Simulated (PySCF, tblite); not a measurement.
# C₂H₆Be: changes of charge

What do calculations give for the changes of charge of C₂H₆Be (`[CH3][Be][CH3]`)?

Computed with tblite 0.8.0 and PySCF 2.14.0 and routines of our own; the level stands in each step. Atoms count from 0.

## 1. The system as given

9 atoms, charge 0, multiplicity 1; geometry from: start built from the parent or by distance geometry.

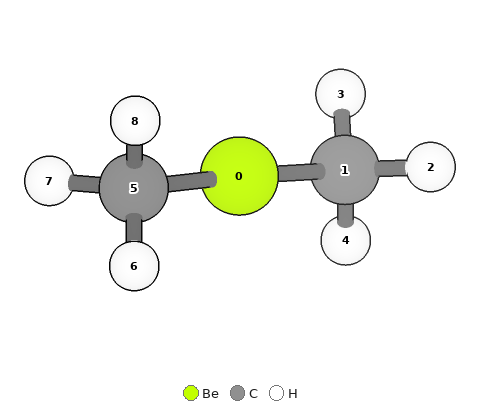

The starting geometry (beryllium green, carbon grey, hydrogen white); sticks join atoms by distance alone.

## 2. Optimising the geometry with GFN2-xTB

Job settings and geometry (Å):

```
{"job": {"kind": "relax", "xc": "GFN2-xTB", "basis": "xTB"}, "charge": 0, "multiplicity": 1}
Be     0.024800     0.012600    -0.004600
C     -0.013400    -0.002600     1.702200
H     -0.413500     0.870400     2.190800
H      0.982900    -0.090300     2.156600
H     -0.577100    -0.843900     2.156200
C     -0.006100     0.015500    -1.734200
H     -0.992500     0.020800    -2.176600
H      0.511500    -0.839600    -2.161400
H      0.510500     0.869200    -2.179500
```

Command:

```bash
OMP_NUM_THREADS=1 python redox_run.py task.json out
```

One launch serves the whole session: the jobs run in the order shown.

What it wrote:

```text
step      E/eV     max force
  0    -216.45533    0.882
  1    -216.46991    0.228
  2    -216.47220    0.144
  3    -216.47424    0.137
  4    -216.47531    0.104
  5    -216.47562    0.047
  6    -216.47576    0.036
  7    -216.47589    0.038
  8    -216.47599    0.037
  9    -216.47604    0.019
 10    -216.47607    0.017
 11    -216.47608    0.012
 12    -216.47609    0.010
 13    -216.47610    0.007
```

Step by step:

| step | energy from step 0 (eV) | largest force (eV/Å) |
| --- | --- | --- |
| 0 | 0.0000 | 0.8822 |
| 1 | -0.0146 | 0.2277 |
| 2 | -0.0169 | 0.1436 |
| 3 | -0.0189 | 0.1365 |
| 4 | -0.0200 | 0.1038 |
| 5 | -0.0203 | 0.0472 |
| 6 | -0.0204 | 0.0358 |
| 7 | -0.0206 | 0.0381 |
| 8 | -0.0207 | 0.0374 |
| 9 | -0.0207 | 0.0190 |
| 10 | -0.0207 | 0.0172 |
| 11 | -0.0207 | 0.0124 |
| 12 | -0.0208 | 0.0105 |
| 13 | -0.0208 | 0.0068 |

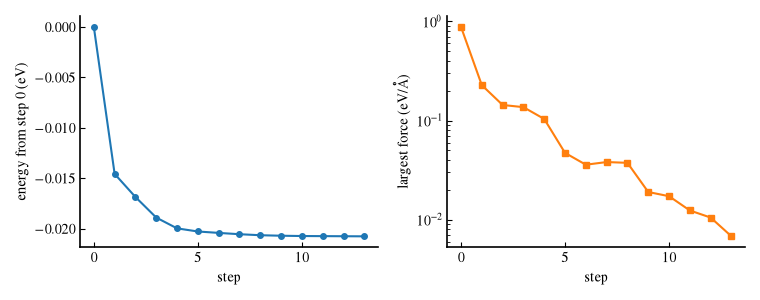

Energy and largest force along the relaxation.

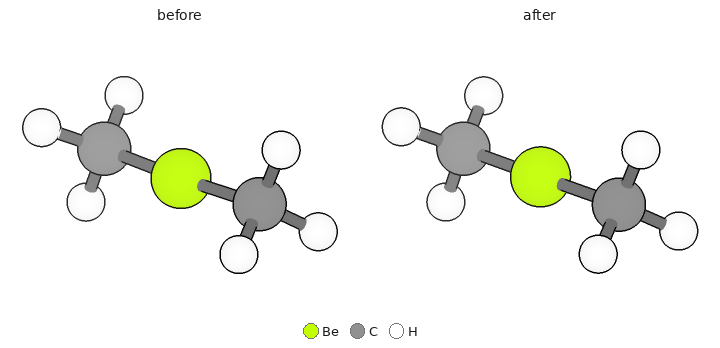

The geometry before (left) and after (right).

Distances of close pairs at the start and the end, largest changes first:

| bond | before (Å) | after (Å) | change (Å) |
| --- | --- | --- | --- |
| C1–H4 | 1.110 | 1.091 | -0.019 |
| Be0–C1 | 1.707 | 1.725 | +0.018 |
| C1–H2 | 1.077 | 1.090 | +0.013 |
| C5–H6 | 1.081 | 1.091 | +0.009 |
| C1–H3 | 1.099 | 1.091 | -0.008 |
| Be0–C5 | 1.730 | 1.725 | -0.005 |
| C5–H7 | 1.087 | 1.091 | +0.004 |
| C5–H8 | 1.093 | 1.090 | -0.002 |

The final coordinates are the input of the step that follows.

## 3. Infrared spectrum with GFN2-xTB

Job settings and geometry (Å):

```
{"job": {"kind": "ir", "xc": "GFN2-xTB", "basis": "xTB"}, "charge": 0, "multiplicity": 1}
Be     0.002527     0.016583    -0.005729
C     -0.002028    -0.010206     1.719115
H     -0.426937     0.880943     2.182218
H      0.990194    -0.101462     2.162531
H     -0.569400    -0.837306     2.147536
C      0.008125     0.017672    -1.730314
H     -0.987453     0.017009    -2.175352
H      0.504572    -0.847789    -2.170650
H      0.507524     0.876533    -2.179704
```

What it wrote:

```text
mode    cm-1     km/mol
  1      14.8      0.00
  2     138.4     10.43
  3     138.5     10.41
  4     454.7      0.01
  5     454.9      0.01
  6     478.9      0.01
  7     589.5    532.58
  8     589.9    531.84
  9     962.5    232.33
 10    1392.3      9.53
 11    1392.6     47.28
 12    1514.1      0.32
 13    1514.2      0.36
 14    1514.7      0.00
 15    1514.7      0.09
 16    2970.3     12.76
 17    2970.7      2.02
 18    2973.5    160.75
 19    2973.8    150.08
 20    3003.7      4.88
 21    3005.0     51.73
ZPE 182.801  H(298)-E 201.658  G(298)-E 114.778 kJ/mol  S 291.40 J/(mol K)
```

Which atoms move in the most intense modes:

| cm⁻¹ | km/mol | atoms |
| --- | --- | --- |
| 590 | 532.6 | Be0 21 %, H3 18 %, H6 17 % |
| 590 | 531.8 | Be0 21 %, H8 17 %, H4 16 %, H2 12 % |
| 962 | 232.3 | Be0 77 % |
| 1393 | 47.3 | H2 24 %, H4 24 %, H3 24 %, C1 14 % |
| 2970 | 12.8 | H4 35 %, H3 33 %, H6 15 % |
| 2974 | 160.8 | H2 24 %, H6 24 %, H3 23 %, H7 20 % |
| 2974 | 150.1 | H8 44 %, H6 16 %, H4 15 % |
| 3005 | 51.7 | H8 27 %, H6 25 %, H7 24 % |

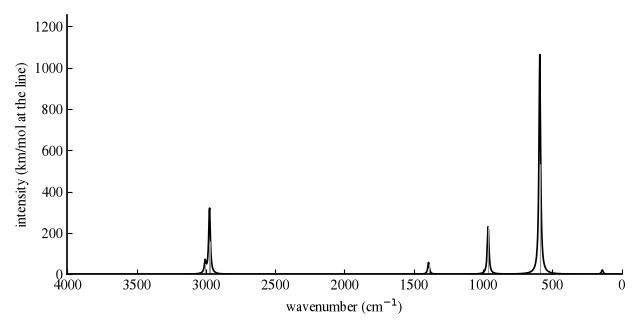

The infrared spectrum from these modes, unscaled. Lines are broadened to a width of 14 cm⁻¹ (Lorentzian).

## 4. Geometry optimisation at PBE-D3(BJ)/ma-def2-SVP

Settings changed since step 3:

```diff
@@ -1,2 +1,2 @@
-{"job": {"kind": "ir", "xc": "GFN2-xTB", "basis": "xTB"}, "charge": 0, "multiplicity": 1}
+{"job": {"xc": "PBE", "basis": "ma-def2-SVP", "d3": "d3bj", "grid": 1, "kind": "geom"}, "charge": 0, "multiplicity": 1}
 Be     0.002527     0.016583    -0.005729
```

What it wrote:

```text
step   0  E = -94.34533127  max force = 0.021505
step   1  E = -94.34660921  max force = 0.006491
step   2  E = -94.34783043  max force = 0.005624
step   3  E = -94.34904858  max force = 0.003323
step   4  E = -94.34909881  max force = 0.001539
step   5  E = -94.34911666  max force = 0.000169
step   6  E = -94.34911726  max force = 0.000147
optimisation converged
```

Run time: 8.6 s. Hardware: 1 thread of Intel Xeon 6975P-C, shared host.

Step by step:

| step | energy from step 0 (eV) | largest force component (eV/Å) |
| --- | --- | --- |
| 0 | 0.0000 | 1.1058 |
| 1 | -0.0348 | 0.3338 |
| 2 | -0.0680 | 0.2892 |
| 3 | -0.1012 | 0.1709 |
| 4 | -0.1025 | 0.0791 |
| 5 | -0.1030 | 0.0087 |
| 6 | -0.1030 | 0.0076 |

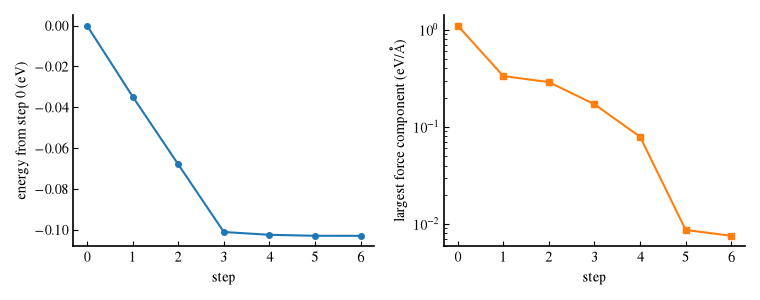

Energy and force, step by step.

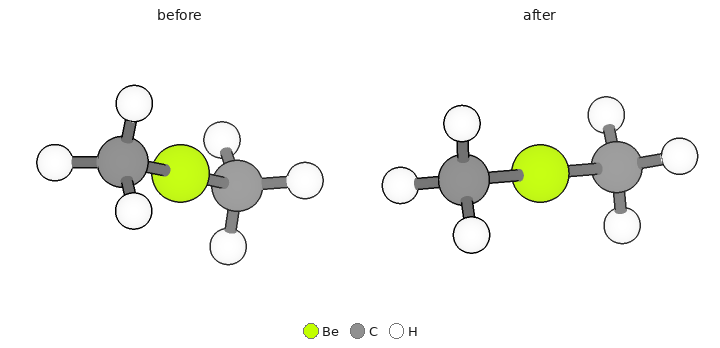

Before and after, at one scale.

Close pairs (by a distance rule), those that changed most:

| bond | before (Å) | after (Å) | change (Å) |
| --- | --- | --- | --- |
| Be0–C1 | 1.725 | 1.681 | -0.044 |
| Be0–C5 | 1.725 | 1.681 | -0.043 |
| C5–H8 | 1.090 | 1.113 | +0.023 |
| C1–H2 | 1.090 | 1.113 | +0.023 |
| C5–H7 | 1.091 | 1.113 | +0.023 |
| C5–H6 | 1.091 | 1.113 | +0.023 |
| C1–H3 | 1.091 | 1.113 | +0.023 |
| C1–H4 | 1.091 | 1.113 | +0.023 |

The next job starts from the end point, and lists it.

| at the end point | value |
| --- | --- |
| point group (found at 0.08 Å tolerance) | D3 |
| rotational constants (GHz, main isotopes) | 78.903, 5.165, 5.165 |
| dipole moment (D) | 0.00 |

## 5. Single point (C₂H₆Be): TPSSh-D3(BJ)/ma-def2-SVP

Geometry: PBE-D3(BJ)/ma-def2-SVP.

Job settings and geometry (Å):

```
{"job": {"kind": "sp", "xc": "TPSSh", "basis": "ma-def2-SVP", "d3": "d3bj", "grid": 3}, "charge": 0, "multiplicity": 1}
Be     0.002524     0.000864    -0.004972
C      0.005440     0.489147     1.603829
H     -0.432819     1.503458     1.739800
H      1.031120     0.530263     2.034459
H     -0.581813    -0.196444     2.255242
C      0.000170    -0.486707    -1.613988
H     -1.028728    -0.607494    -2.021286
H      0.513303    -1.463403    -1.762424
H      0.516796     0.243299    -2.276986
```

What it wrote:

```text
coarse grid: 30280 points
cycle   1  E = -94.4466230863  dE = -1.280e-01  |g| = 5.271e-01  |ddm| = 2.879e+00
cycle   2  E = -94.3984250030  dE =  4.820e-02  |g| = 6.547e-01  |ddm| = 1.098e+00
cycle   3  E = -94.5240925015  dE = -1.257e-01  |g| = 9.466e-03  |ddm| = 6.036e-01
cycle   4  E = -94.5241253988  dE = -3.290e-05  |g| = 1.266e-03  |ddm| = 2.400e-02
cycle   5  E = -94.5241258881  dE = -4.893e-07  |g| = 1.049e-04  |ddm| = 1.875e-03
final grid: 100808 points
cycle   6  E = -94.5241611104  dE = -1.701e-08  |g| = 1.124e-04  |ddm| = 3.920e-03
cycle   7  E = -94.5241611100  dE =  4.341e-10  |g| = 1.246e-04  |ddm| = 2.889e-04
cycle   8  E = -94.5241611144  dE = -4.427e-09  |g| = 1.305e-05  |ddm| = 1.302e-04
converged SCF energy = -94.5241611144
```

Wall time 3.1 s (1 thread of Intel Xeon 6975P-C, shared host); peak memory 0.46 GiB.

Orbitals, density, ELF and potential are computed afterwards from the orbital file.

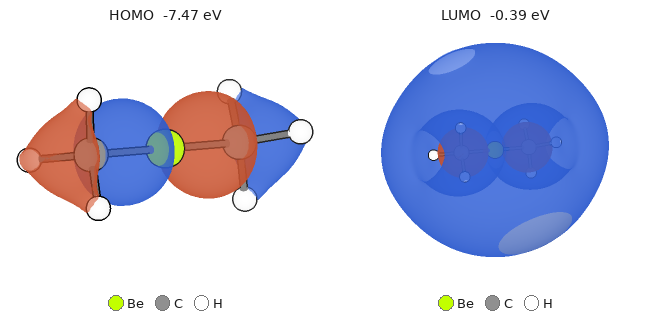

Frontier orbitals at TPSSh/ma-def2-SVP; each surface holds 70 % of the orbital's density, blue and red mark the sign. The LUMO is diffuse and is cut off by the edge of the grid.

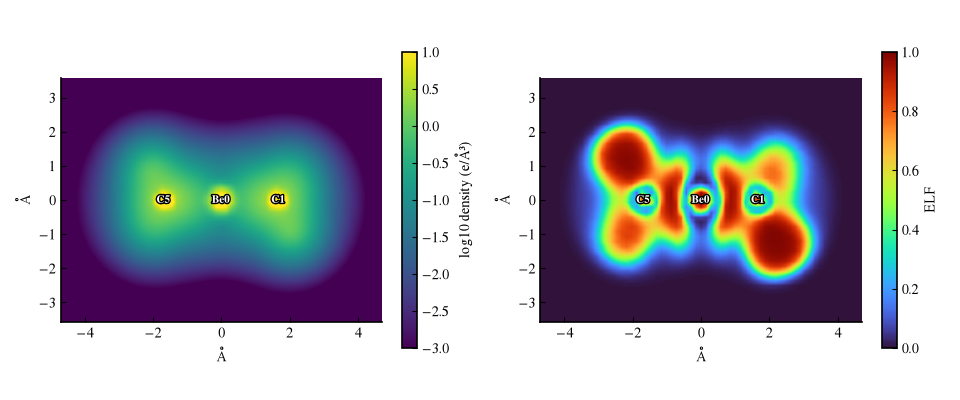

Density (left) and ELF (right) in a plane through or near 3 of the atoms.

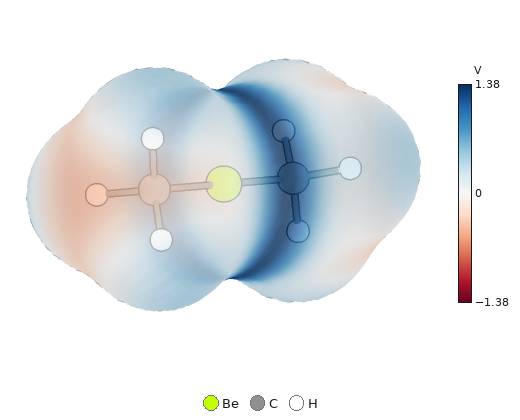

Electrostatic potential on the surface of density 0.002 e/bohr³; red is low, blue high. It runs from -0.44 to 1.38 V.

## 6. Single point (C₂H₆Be− (doublet)): TPSSh-D3(BJ)/ma-def2-SVP

Geometry: PBE-D3(BJ)/ma-def2-SVP, that of another charge or spin state.

Settings changed since step 5:

```diff
@@ -1,2 +1,2 @@
-{"job": {"kind": "sp", "xc": "TPSSh", "basis": "ma-def2-SVP", "d3": "d3bj", "grid": 3}, "charge": 0, "multiplicity": 1}
+{"job": {"kind": "sp", "xc": "TPSSh", "basis": "ma-def2-SVP", "d3": "d3bj", "grid": 3}, "charge": -1, "multiplicity": 2}
 Be     0.002524     0.000864    -0.004972
```

What it wrote:

```text
final grid: 100808 points
cycle   1  E = -94.5083675176  dE = -1.054e-02  |g| = 5.852e-02  |ddm| = 8.369e+00
cycle   2  E = -94.5079897428  dE =  3.778e-04  |g| = 7.634e-02  |ddm| = 3.846e+00
cycle   3  E = -94.5113188791  dE = -3.329e-03  |g| = 3.639e-03  |ddm| = 5.696e-01
cycle   4  E = -94.5113434699  dE = -2.459e-05  |g| = 1.981e-03  |ddm| = 5.310e-01
cycle   5  E = -94.5113478752  dE = -4.405e-06  |g| = 2.637e-04  |ddm| = 2.114e-01
cycle   6  E = -94.5113479698  dE = -9.459e-08  |g| = 1.761e-05  |ddm| = 2.117e-02
cycle   7  E = -94.5113479704  dE = -5.891e-10  |g| = 3.888e-06  |ddm| = 6.730e-03
converged SCF energy = -94.5113479704
```

Wall time 4.6 s (1 thread of Intel Xeon 6975P-C, shared host); peak memory 0.46 GiB.

## 7. Geometry optimisation with GFN2-xTB

This step treats C2H6Be− (doublet).

Job settings and geometry (Å):

```
{"job": {"kind": "relax", "xc": "GFN2-xTB", "basis": "xTB"}, "charge": -1, "multiplicity": 2}
Be     0.018800    -0.005300    -0.010300
C     -0.005300     0.497800     1.580800
H     -0.415400     1.495800     1.743000
H      1.028600     0.544900     2.013900
H     -0.585000    -0.200300     2.266600
C     -0.010800    -0.488400    -1.622800
H     -1.028300    -0.601700    -2.032300
H      0.524800    -1.454400    -1.757400
H      0.525800     0.236500    -2.278200
```

What it wrote:

```text
step      E/eV     max force
  0    -216.51026    1.663
  1    -216.63472    2.235
  2    -216.48718    8.393
  3    -217.06403    2.991
  4    -217.25114    2.785
  5    -217.83659    1.677
  6    -218.04258    1.231
  7    -218.07567    0.680
  8    -218.10988    0.526
  9    -218.12872    0.629
 10    -218.15652    0.751
 11    -218.19131    0.713
 12    -218.23677    0.665
 13    -218.28472    0.754
 14    -218.34654    1.037
 15    -218.40389    0.940
 16    -218.43569    0.773
 17    -218.46169    0.521
 18    -218.48506    0.518
 19    -218.50100    0.545
 20    -218.51782    0.412
 21    -218.53188    0.338
 22    -218.54554    0.316
 23    -218.55667    0.242
 24    -218.56304    0.414
 25    -218.56749    0.235
 26    -218.57252    0.178
 27    -218.58074    0.218
 28    -218.58352    0.165
 29    -218.58646    0.128
 30    -218.58794    0.117
 31    -218.58965    0.130
 32    -218.59062    0.095
 33    -218.59121    0.058
 34    -218.59161    0.042
 35    -218.59199    0.058
 36    -218.59225    0.051
 37    -218.59238    0.034
 38    -218.59246    0.028
 39    -218.59257    0.034
 40    -218.59272    0.039
 41    -218.59286    0.036
 42    -218.59296    0.030
 43    -218.59302    0.022
 44    -218.59306    0.019
 45    -218.59309    0.011
 46    -218.59310    0.011
 47    -218.59312    0.012
 48    -218.59314    0.020
 49    -218.59320    0.034
 50    -218.59330    0.049
 51    -218.59348    0.056
 52    -218.59366    0.043
 53    -218.59376    0.024
 54    -218.59382    0.026
 55    -218.59388    0.026
 56    -218.59399    0.038
 57    -218.59417    0.048
 58    -218.59447    0.061
 59    -218.59488    0.074
 60    -218.59547    0.089
 61    -218.59635    0.118
 62    -218.59750    0.135
 63    -218.59846    0.093
 64    -218.58153    0.467
 65    -218.59895    0.039
 66    -218.59913    0.039
 67    -218.59972    0.075
 68    -218.60004    0.051
 69    -218.60106    0.058
 70    -218.60194    0.121
 71    -218.60314    0.082
 72    -218.60394    0.071
 73    -218.60431    0.060
 74    -218.60441    0.040
 75    -218.60453    0.024
 76    -218.60465    0.021
 77    -218.60468    0.019
 78    -218.60470    0.013
 79    -218.60473    0.016
 80    -218.60482    0.039
 81    -218.60491    0.042
 82    -218.60512    0.034
 83    -218.60525    0.031
 84    -218.60525    0.045
 85    -218.60537    0.020
 86    -218.60540    0.013
 87    -218.60544    0.016
 88    -218.60546    0.010
```

Along the way: (not every step is listed) (the energy doesn't fall at every step)

| step | energy from step 0 (eV) | largest force (eV/Å) |
| --- | --- | --- |
| 0 | 0.0000 | 1.6632 |
| 1 | -0.1245 | 2.2351 |
| 2 | 0.0231 | 8.3930 |
| 3 | -0.5538 | 2.9909 |
| 4 | -0.7409 | 2.7846 |
| 5 | -1.3263 | 1.6773 |
| 6 | -1.5323 | 1.2309 |
| 7 | -1.5654 | 0.6796 |
| 8 | -1.5996 | 0.5261 |
| 15 | -1.8936 | 0.9396 |
| 22 | -2.0353 | 0.3159 |
| 29 | -2.0762 | 0.1278 |
| 36 | -2.0820 | 0.0508 |
| 43 | -2.0828 | 0.0221 |
| 50 | -2.0830 | 0.0487 |
| 57 | -2.0839 | 0.0481 |
| 64 | -2.0713 | 0.4670 |
| 71 | -2.0929 | 0.0818 |
| 78 | -2.0944 | 0.0127 |
| 83 | -2.0950 | 0.0308 |
| 84 | -2.0950 | 0.0450 |
| 85 | -2.0951 | 0.0198 |
| 86 | -2.0951 | 0.0127 |
| 87 | -2.0952 | 0.0164 |
| 88 | -2.0952 | 0.0104 |

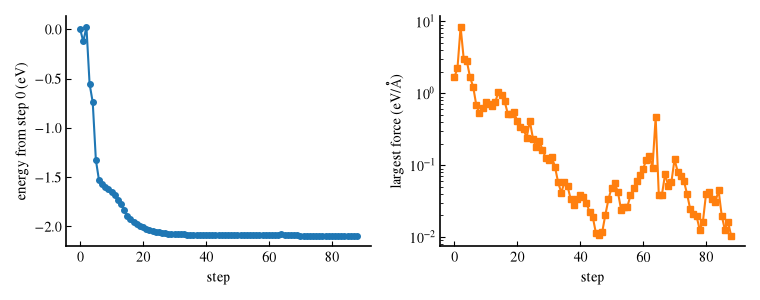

Energy and force, step by step.

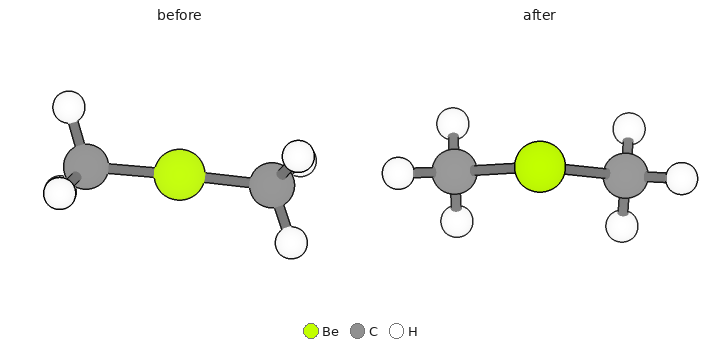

The geometry before (left) and after (right).

Close pairs (by a distance rule), those that changed most:

| bond | before (Å) | after (Å) | change (Å) |
| --- | --- | --- | --- |
| Be0–C1 | 1.669 | 1.873 | +0.204 |
| Be0–C5 | 1.684 | 1.873 | +0.189 |
| C1–H4 | 1.137 | 1.103 | -0.035 |
| C1–H3 | 1.122 | 1.107 | -0.015 |
| C1–H2 | 1.091 | 1.102 | +0.011 |
| C5–H7 | 1.113 | 1.103 | -0.010 |
| C5–H8 | 1.115 | 1.107 | -0.008 |
| C5–H6 | 1.103 | 1.102 | -0.001 |

The next job starts from the end point, and lists it.

## 8. Harmonic vibrations with GFN2-xTB

Job settings and geometry (Å):

```
{"job": {"kind": "ir", "xc": "GFN2-xTB", "basis": "xTB"}, "charge": -1, "multiplicity": 2}
Be     1.074309     0.410966    -0.137849
C      0.122478     0.379234     1.474577
H     -0.859890     0.861630     1.343715
H      0.543607     0.838994     2.389549
H     -0.105842    -0.660594     1.762628
C      0.031288    -0.313231    -1.514377
H     -0.958745     0.170545    -1.533916
H     -0.175196    -1.378636    -1.316610
H      0.381107    -0.283937    -2.564403
```

What it wrote:

```text
mode    cm-1     km/mol
  1      70.2      0.00
  2      89.6      0.09
  3     176.0      0.00
  4     408.3      0.09
  5     414.6     38.70
  6     482.1      0.83
  7     491.7      8.65
  8     605.1    194.06
  9     640.9    168.35
 10    1334.3     14.73
 11    1342.4     19.04
 12    1584.8     29.29
 13    1586.1     15.47
 14    1592.5      0.17
 15    1597.8     43.93
 16    2738.7    557.49
 17    2753.1    419.77
 18    2781.0     10.27
 19    2793.0    619.44
 20    2811.2     99.64
 21    2839.5    173.45
ZPE 174.253  H(298)-E 193.465  G(298)-E 100.495 kJ/mol  S 311.82 J/(mol K)
```

The strongest bands and the atoms that carry them (share of the mass-weighted mode):

| cm⁻¹ | km/mol | atoms |
| --- | --- | --- |
| 605 | 194.1 | Be0 56 %, H3 11 %, H8 11 %, C1 10 % |
| 641 | 168.3 | Be0 49 % |
| 1598 | 43.9 | H3 27 %, H8 26 %, H2 11 %, H4 10 % |
| 2739 | 557.5 | H3 42 %, H8 39 % |
| 2753 | 419.8 | H8 41 %, H3 38 % |
| 2793 | 619.4 | H4 25 %, H7 25 %, H2 23 %, H6 17 % |
| 2811 | 99.6 | H6 28 %, H2 24 %, H4 18 %, H7 15 % |
| 2840 | 173.4 | H6 25 %, H2 23 %, H4 18 %, H7 17 % |

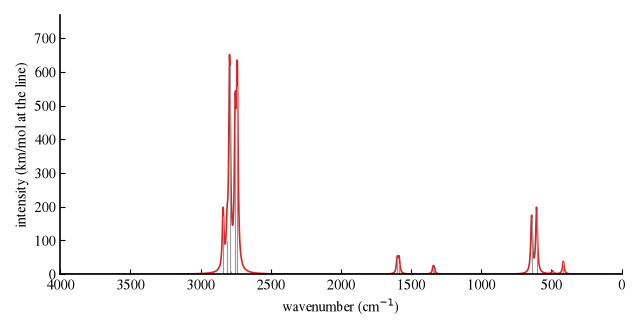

The infrared spectrum from these modes, unscaled. Lines are broadened to a width of 14 cm⁻¹ (Lorentzian).

(Part 1 of 2 ends here.)
